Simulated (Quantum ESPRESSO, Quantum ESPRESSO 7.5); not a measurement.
**Thickness dependence of 1T-TiS2**

Aim: screening, gap and ionisation potential of 1T-TiS2 against the number of layers.

Calculated with Quantum ESPRESSO 7.5; plane-wave DFT, PBE, GBRV ultrasoft pseudopotentials (geometry by pw.x at PBE-D3(BJ), GBRV ultrasoft).

### 1. Set-up

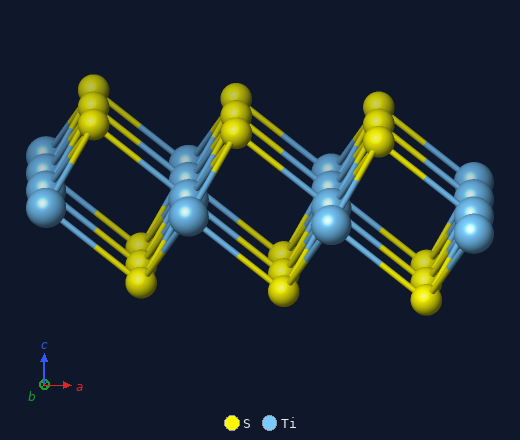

The starting structure, seen nearly edge on (sulfur yellow, titanium blue). 3×3×1 cells are drawn. Some periodic images of atoms are drawn too.

The cell holds 3 atoms: 2 S and 1 Ti. Cell: a = 3.410 Å, b = 3.410 Å, c = 20.114 Å, α = 90.0°, β = 90.0°, γ = 120.0°. It derives from TiS2. Vacuum lies along c.

Structure file:

```cif
data_structure
_symmetry_space_group_name_H-M 'P 1'
_symmetry_Int_Tables_number 1
_cell_length_a 3.4100
_cell_length_b 3.4100
_cell_length_c 20.1139
_cell_angle_alpha 90.000
_cell_angle_beta 90.000
_cell_angle_gamma 120.000
_cell_volume 202.55
loop_
_atom_site_label
_atom_site_type_symbol
_atom_site_fract_x
_atom_site_fract_y
_atom_site_fract_z
_atom_site_occupancy
S1 S 0.66667 0.33333 0.42259 1
Ti2 Ti 0.00000 0.00000 0.50000 1
S3 S 0.33333 0.66667 0.57741 1
```

### 2. Variable-cell relaxation, 1 layer

Cell and atoms are relaxed with a D3(BJ) correction; only the in-plane cell moves (cell_dofree = 2Dxy), and the cutoff is raised for the stress.

n1.relax.in

```
&control
  prefix = 'n1.relax'
  outdir = './out'
  pseudo_dir = './pseudo'
  nstep = 50
  forc_conv_thr = 0.0004
  calculation = 'vc-relax'
  etot_conv_thr = 1e-06
/
&system
  ibrav = 0
  nat = 3
  ntyp = 2
  ecutwfc = 50
  ecutrho = 250
  vdw_corr = 'grimme-d3'
  dftd3_version = 4
  occupations = 'smearing'
  smearing = 'fd'
  degauss = 0.004
/
&electrons
  conv_thr = 1e-09
  mixing_beta = 0.4
  electron_maxstep = 120
  mixing_mode = 'plain'
/
&ions
/
&cell
  cell_dofree = '2Dxy'
  press_conv_thr = 0.3
/
ATOMIC_SPECIES
  S   32.0600  s_pbe_v1.4.uspp.F.UPF
  Ti  47.8670  ti_pbe_v1.4.uspp.F.UPF
CELL_PARAMETERS angstrom
  3.41000000000000 0.00000000000000 0.00000000000000
  -1.70500000000000 2.95314662690494 0.00000000000000
  0.00000000000000 0.00000000000000 20.11388289225312
ATOMIC_POSITIONS crystal
  S   0.666666666667 0.333333333333 0.422593690414
  Ti  0.000000000000 0.000000000000 0.500000000000
  S   0.333333333333 0.666666666667 0.577406309586
K_POINTS automatic
  12 12 1 0 0 0
```

The run is started by

```bash
$ OMP_NUM_THREADS=1 mpirun -n 4 pw.x -nk 4 -in n1.relax.in > n1.relax.out
```

Output:

```text
Program PWSCF v.7.5 starts
[citation notice left out]

     Parallel version (MPI & OpenMP), running on       4 processor cores
     Number of MPI processes:                 4
     Threads/MPI process:                     1

     MPI processes distributed on     1 nodes
[...]
Current dimensions of program PWSCF are:
     Max number of different atomic species (ntypx) = 10
     Max number of k-points (npk) =  40000
     Max angular momentum in pseudopotentials (lmaxx) =  4
     Message from routine setup:
     using ibrav=0 with symmetry is DISCOURAGED, use correct ibrav instead

     K-points division:     npool     =       4
     Subspace diagonalization in iterative solution of the eigenvalue problem:
     a serial algorithm will be used

     G-vector sticks info
     --------------------
     sticks:   dense  smooth     PW     G-vecs:    dense   smooth      PW
     Sum         721     583    163                91199    65421   10563

     Using Slab Decomposition

     bravais-lattice index     =            0
     lattice parameter (alat)  =       6.4440  a.u.
     unit-cell volume          =    1366.8848 (a.u.)^3
     number of atoms/cell      =            3
     number of atomic types    =            2
     number of electrons       =        24.00
     number of Kohn-Sham states=           16
     kinetic-energy cutoff     =      50.0000  Ry
     charge density cutoff     =     250.0000  Ry
     scf convergence threshold =      1.0E-09
     mixing beta               =       0.4000
     number of iterations used =            8  plain     mixing
     energy convergence thresh.=      1.0E-06
     force convergence thresh. =      4.0E-04
     press convergence thresh. =      3.0E-01
     Exchange-correlation=  SLA  PW   PBX  PBC
                           (   1   4   3   4   0   0   0)
     nstep                     =           50

     celldm(1)=   6.443966  celldm(2)=   0.000000  celldm(3)=   0.000000
     celldm(4)=   0.000000  celldm(5)=   0.000000  celldm(6)=   0.000000

     crystal axes: (cart. coord. in units of alat)
               a(1) = (   1.000000   0.000000   0.000000 )
               a(2) = (  -0.500000   0.866025   0.000000 )
               a(3) = (   0.000000   0.000000   5.898499 )

     reciprocal axes: (cart. coord. in units 2 pi/alat)
               b(1) = (  1.000000  0.577350 -0.000000 )
               b(2) = (  0.000000  1.154701  0.000000 )
               b(3) = (  0.000000 -0.000000  0.169535 )

     PseudoPot. # 1 for S  read from file:
     ./pseudo/s_pbe_v1.4.uspp.F.UPF
     Pseudo is Ultrasoft + core correction, Zval =  6.0
     Generated by new atomic code, or converted to UPF format
     Using radial grid of  907 points,  6 beta functions with:
                l(1) =   0
                l(2) =   0
                l(3) =   1
                l(4) =   1
                l(5) =   2
                l(6) =   2
     Q(r) pseudized with  8 coefficients,  rinner =    1.300   1.300   1.300
                                                       1.300   1.300

     PseudoPot. # 2 for Ti read from file:
     ./pseudo/ti_pbe_v1.4.uspp.F.UPF
     Pseudo is Ultrasoft + core correction, Zval = 12.0
     Generated by new atomic code, or converted to UPF format
     Using radial grid of  851 points,  6 beta functions with:
                l(1) =   0
                l(2) =   0
                l(3) =   1
                l(4) =   1
                l(5) =   2
                l(6) =   2
     Q(r) pseudized with  6 coefficients,  rinner =    1.000   1.000   1.000
                                                       1.000   1.000

     atomic species   valence    mass     pseudopotential
     S                 6.00    32.06000     S ( 1.00)
     Ti               12.00    47.86700     Ti( 1.00)

     12 Sym. Ops., with inversion, found

   Cartesian axes

     site n.     atom                  positions (alat units)
         1        S      tau(   1) = (   0.5000000   0.2886751   2.4926686  )
         2        Ti     tau(   2) = (   0.0000000   0.0000000   2.9492497  )
         3        S      tau(   3) = (  -0.0000000   0.5773503   3.4058308  )

     --------------------------------------------
     DFT-D3 Dispersion Correction (3-body terms):
     --------------------------------------------
       Reference C6 values for interpolation:

         atom   Coordination number   C6
         S          0.000           268.01
         S          0.995           261.99
         S          1.990           251.62
         Ti         0.000          2723.84
         Ti         1.830           604.00
         Ti         3.868           643.18

       Values used:

         atom   Coordination number  R0_AB[au]  C6      C8
         S          3.172            3.128    251.62  12327.26
         Ti         7.742            3.557    643.18  76289.64
         S          3.172            3.128    251.62  12327.26

         Molecular C6 ( Ry / a.u.^6 ) =      3232.09

     number of k points=    19  Fermi-Dirac smearing, width (Ry)=  0.0040
                       cart. coord. in units 2pi/alat
        k(    1) = (   0.0000000   0.0000000   0.0000000), wk =   0.0138889
        k(    2) = (   0.0000000   0.0962250   0.0000000), wk =   0.0833333
        k(    3) = (   0.0000000   0.1924501   0.0000000), wk =   0.0833333
        k(    4) = (   0.0000000   0.2886751   0.0000000), wk =   0.0833333
        k(    5) = (   0.0000000   0.3849002   0.0000000), wk =   0.0833333
        k(    6) = (   0.0000000   0.4811252   0.0000000), wk =   0.0833333
        k(    7) = (   0.0000000  -0.5773503   0.0000000), wk =   0.0416667
        k(    8) = (   0.0833333   0.1443376   0.0000000), wk =   0.0833333
        k(    9) = (   0.0833333   0.2405626   0.0000000), wk =   0.1666667
        k(   10) = (   0.0833333   0.3367877   0.0000000), wk =   0.1666667
[...]
k(   19) = (   0.3333333   0.5773503   0.0000000), wk =   0.0277778

     Dense  grid:    91199 G-vectors     FFT dimensions: (  36,  36, 192)

     Smooth grid:    65421 G-vectors     FFT dimensions: (  30,  30, 180)

     Estimated max dynamical RAM per process >     151.80 MB

     Estimated total dynamical RAM >     540.40 MB

     Check: negative core charge=   -0.000001

     Initial potential from superposition of free atoms

     starting charge      22.9999, renormalised to      24.0000

     negative rho (up, down):  1.974E-03 0.000E+00
     Starting wfcs are   18 randomized atomic wfcs

     total cpu time spent up to now is        1.2 secs

     per-process dynamical memory:    79.0 Mb

[...]
k = 0.0000 0.0000 0.0000 (  8203 PWs)   bands (ev):

   -59.4283 -35.6652 -35.6085 -35.6085 -15.4567 -14.2371  -6.5072  -4.5297
    -4.5297  -3.3238  -1.7185  -1.7185  -1.3212  -1.3212  -0.7495   1.8818

          k = 0.0000 0.0974 0.0000 (  8183 PWs)   bands (ev):

   -59.4274 -35.6633 -35.6184 -35.6107 -15.3724 -14.2080  -6.4107  -4.8129
    -4.5010  -3.0974  -2.4507  -2.1389  -1.1538  -0.9174  -0.5681   1.5807

          k = 0.0000 0.1948 0.0000 (  8175 PWs)   bands (ev):

   -59.4248 -35.6580 -35.6452 -35.6168 -15.1315 -14.1270  -6.1370  -5.3042
    -4.4361  -3.6079  -2.8381  -2.6324  -1.2377  -0.4891  -0.2675   1.1555

          k = 0.0000 0.2921 0.0000 (  8143 PWs)   bands (ev):

   -59.4213 -35.6821 -35.6503 -35.6252 -14.7721 -14.0112  -5.8327  -5.6690
    -4.7508  -4.3944  -2.9779  -2.9249  -1.4379  -0.2622  -0.0522   1.1757

          k = 0.0000 0.3895 0.0000 (  8144 PWs)   bands (ev):

   -59.4178 -35.7184 -35.6430 -35.6335 -14.3689 -13.8849  -6.2677  -5.7223
    -5.1128  -4.4284  -3.3276  -3.1298  -1.6201  -0.2088   0.0877   1.6229

          k = 0.0000 0.4869 0.0000 (  8162 PWs)   bands (ev):

   -59.4152 -35.7448 -35.6396 -35.6375 -14.0496 -13.7677  -6.8694  -5.9266
    -4.8128  -4.5013  -3.6941  -3.1532  -1.7398  -0.2172   0.1705   1.8366

[...]
the Fermi energy is    -1.8382 ev

!    total energy              =    -167.79365350 Ry
     estimated scf accuracy    <          6.8E-12 Ry
     smearing contrib. (-TS)   =      -0.00032125 Ry
     internal energy E=F+TS    =    -167.79333225 Ry

     The total energy is F=E-TS. E is the sum of the following terms:
     one-electron contribution =    -894.81085809 Ry
     hartree contribution      =     446.96087333 Ry
     xc contribution           =     -34.92083162 Ry
     ewald contribution        =     315.03826430 Ry
     DFT-D3 Dispersion         =      -0.06078018 Ry

     convergence has been achieved in   7 iterations

     negative rho (up, down):  1.805E-03 0.000E+00

     Forces acting on atoms (cartesian axes, Ry/au):

     atom    1 type  1   force =     0.00000000    0.00000000   -0.00000007
     atom    2 type  2   force =     0.00000000   -0.00000000    0.00000000
     atom    3 type  1   force =    -0.00000000    0.00000000    0.00000007

     Total force =     0.000000     Total SCF correction =     0.000001
     SCF correction compared to forces is large: reduce conv_thr to get better values

     Computing stress (Cartesian axis) and pressure

     negative rho (up, down):  1.805E-03 0.000E+00
          total   stress  (Ry/bohr**3)                   (kbar)     P=       -0.03
   0.00000000  -0.00000000  -0.00000000            0.00       -0.00       -0.00
  -0.00000000   0.00000000  -0.00000000           -0.00        0.00       -0.00
   0.00000000   0.00000000  -0.00000054            0.00        0.00       -0.08

     Energy error            =      6.2E-07 Ry
     Gradient error          =      7.1E-08 Ry/Bohr
     Cell gradient error     =      6.5E-06 kbar

     bfgs converged in  11 scf cycles and  10 bfgs steps
     (criteria: energy <  1.0E-06 Ry, force <  4.0E-04 Ry/Bohr, cell <  3.0E-01 kbar)

     End of BFGS Geometry Optimization

     Final enthalpy           =    -167.7936535021 Ry

     File ./out/n1.relax.bfgs deleted, as requested
Begin final coordinates
     new unit-cell volume =   1334.75828 a.u.^3 (   197.79077 Ang^3 )
     density =      0.94018 g/cm^3

CELL_PARAMETERS (angstrom)
   3.369688350  -0.000000000   0.000000000
  -1.684844175   2.918235714   0.000000000
   0.000000000   0.000000000  20.113882892

ATOMIC_POSITIONS (crystal)
S                0.6666666667        0.3333333333        0.4288448914
Ti               0.0000000000        0.0000000000        0.5000000000
S                0.3333333333        0.6666666667        0.5711551086
End final coordinates

[...]
Final scf calculation at the relaxed structure.
     The G-vectors are recalculated for the final unit cell
     Results may differ from those at the preceding step.

     G-vector sticks info
     --------------------
     sticks:   dense  smooth     PW     G-vecs:    dense   smooth      PW
     Sum         691     559    163                88949    63717   10395

     Using Slab Decomposition

     bravais-lattice index     =            0
     lattice parameter (alat)  =       6.4440  a.u.
     unit-cell volume          =    1334.7583 (a.u.)^3
     number of atoms/cell      =            3
     number of atomic types    =            2
     number of electrons       =        24.00
     number of Kohn-Sham states=           16
     kinetic-energy cutoff     =      50.0000  Ry
     charge density cutoff     =     250.0000  Ry
     scf convergence threshold =      1.0E-11
     mixing beta               =       0.4000
     number of iterations used =            8  plain     mixing
     press convergence thresh. =      3.0E-01
     Exchange-correlation=  SLA  PW   PBX  PBC
                           (   1   4   3   4   0   0   0)

     celldm(1)=   6.443966  celldm(2)=   0.000000  celldm(3)=   0.000000
     celldm(4)=   0.000000  celldm(5)=   0.000000  celldm(6)=   0.000000

     crystal axes: (cart. coord. in units of alat)
               a(1) = (   0.988178  -0.000000   0.000000 )
               a(2) = (  -0.494089   0.855788   0.000000 )
               a(3) = (   0.000000   0.000000   5.898499 )

     reciprocal axes: (cart. coord. in units 2 pi/alat)
               b(1) = (  1.011963  0.584257 -0.000000 )
               b(2) = (  0.000000  1.168514 -0.000000 )
               b(3) = ( -0.000000 -0.000000  0.169535 )

     PseudoPot. # 1 for S  read from file:
     ./pseudo/s_pbe_v1.4.uspp.F.UPF
     Pseudo is Ultrasoft + core correction, Zval =  6.0
     Generated by new atomic code, or converted to UPF format
     Using radial grid of  907 points,  6 beta functions with:
                l(1) =   0
                l(2) =   0
                l(3) =   1
                l(4) =   1
                l(5) =   2
                l(6) =   2
     Q(r) pseudized with  8 coefficients,  rinner =    1.300   1.300   1.300
                                                       1.300   1.300

     PseudoPot. # 2 for Ti read from file:
     ./pseudo/ti_pbe_v1.4.uspp.F.UPF
     Pseudo is Ultrasoft + core correction, Zval = 12.0
     Generated by new atomic code, or converted to UPF format
     Using radial grid of  851 points,  6 beta functions with:
                l(1) =   0
                l(2) =   0
                l(3) =   1
                l(4) =   1
                l(5) =   2
                l(6) =   2
     Q(r) pseudized with  6 coefficients,  rinner =    1.000   1.000   1.000
                                                       1.000   1.000

     atomic species   valence    mass     pseudopotential
     S                 6.00    32.06000     S ( 1.00)
     Ti               12.00    47.86700     Ti( 1.00)

     12 Sym. Ops., with inversion, found

   Cartesian axes

     site n.     atom                  positions (alat units)
         1        S      tau(   1) = (   0.4940892   0.2852625   2.5295413  )
         2        Ti     tau(   2) = (  -0.0000000   0.0000000   2.9492497  )
         3        S      tau(   3) = (  -0.0000000   0.5705251   3.3689581  )

     --------------------------------------------
     DFT-D3 Dispersion Correction (3-body terms):
     --------------------------------------------
       Reference C6 values for interpolation:

         atom   Coordination number   C6
         S          0.000           268.01
         S          0.995           261.99
         S          1.990           251.62
         Ti         0.000          2723.84
         Ti         1.830           604.00
         Ti         3.868           643.18

       Values used:

         atom   Coordination number  R0_AB[au]  C6      C8
         S          3.337            3.128    251.62  12327.25
         Ti         8.147            3.557    643.18  76289.64
         S          3.337            3.128    251.62  12327.25

         Molecula
```

Elapsed: 2.6 min, on 4 MPI ranks of Arm Neoverse V2, shared host; peak memory 0.71 GiB.

Relaxation path:

| step | energy less that of the first step (eV) | largest force (eV/Å) | volume (Å³) |
| --- | --- | --- | --- |
| 1 | 0.0000 | 1.5673 | 202.55 |
| 2 | -0.1062 | 1.2073 | 201.12 |
| 3 | -0.1896 | 0.7720 | 199.55 |
| 4 | -0.2408 | 0.0363 | 197.24 |
| 5 | -0.2409 | 0.0067 | 197.20 |
| 6 | -0.2409 | 0.0038 | 197.25 |
| 7 | -0.2409 | 0.0027 | 197.30 |
| 8 | -0.2409 | 0.0020 | 197.37 |
| 9 | -0.2410 | 0.0014 | 197.48 |
| 10 | -0.2410 | 0.0006 | 197.64 |
| 11 | -0.2410 | 0.0000 | 197.79 |
| 12 | -0.2410 | 0.0000 | 197.79 |

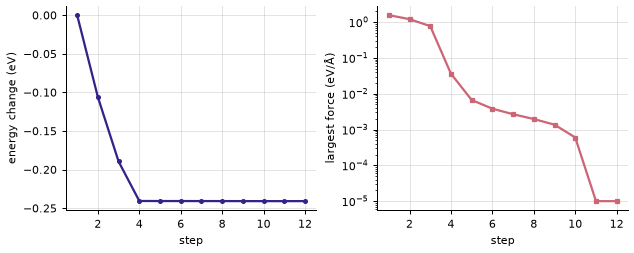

Energy and largest force along the relaxation.

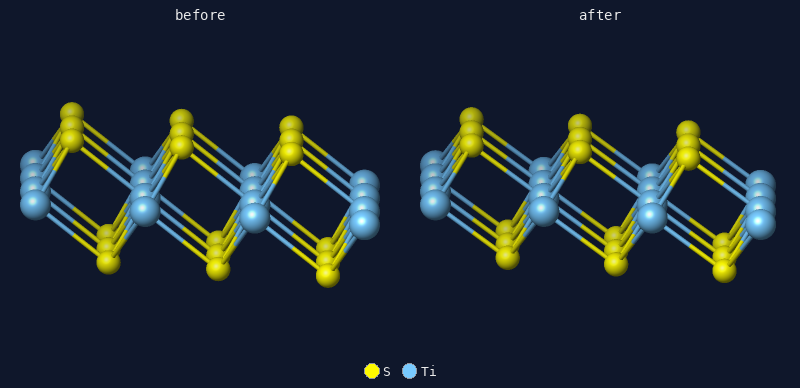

Before and after, at one scale.

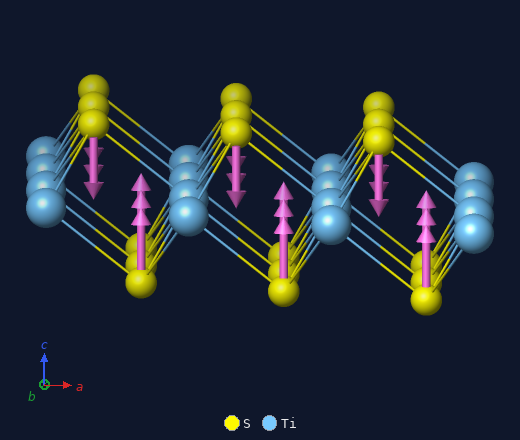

Displacements in the relaxation, exaggerated, measured against the changing cell; the longest in the cell stands for 0.13 Å. 3×3×1 cells are drawn. Some periodic images of atoms are drawn too.

| cell as run | before | after | change |
| --- | --- | --- | --- |
| a (Å) | 3.410 | 3.370 | -1.2 % |
| b (Å) | 3.410 | 3.370 | -1.2 % |

The atoms that moved most (Å, along periodic axes as changes of fractional coordinates times the final cell, across vacuum about the mean position):

| atom | dx | dy | dz | length |
| --- | --- | --- | --- | --- |
| S3 | 0.000 | 0.000 | -0.126 | 0.126 |
| S1 | 0.000 | 0.000 | 0.126 | 0.126 |

Final coordinates:

```xyz
3
Lattice="3.3697 0.0000 0.0000 -1.6848 2.9182 0.0000 0.0000 0.0000 20.1139" Properties=species:S:1:pos:R:3
S     1.6848    0.9727    8.6257
Ti    0.0000    0.0000   10.0569
S     0.0000    1.9455   11.4881
```

 The last row is no step: it is a fresh SCF in the final cell with a new plane-wave basis, +0 meV from the row before.

Read from the output:

| Item | Value |
| --- | --- |
| free energy | -2282.9489 eV |
| energy at zero smearing | -2282.9467 eV |
| Fermi energy | -1.838 eV |

[end of part 1 of 7]

[Logs are printed without paths, hosts, clocks, repeated set-up lines and the standing remarks that a program may print on its own settings, such as how far it seeks lower states.]

[Hosts, paths, dates, database ids (printed as entryN), source tags and the programs' standing remarks are cut or masked in the printed files.]

[Maps of the electrostatic potential energy from the unnamed code leave out the sawtooth potential of an applied field or a dipole correction, so their vacuum need not be flat; planar profiles and work functions include it.]
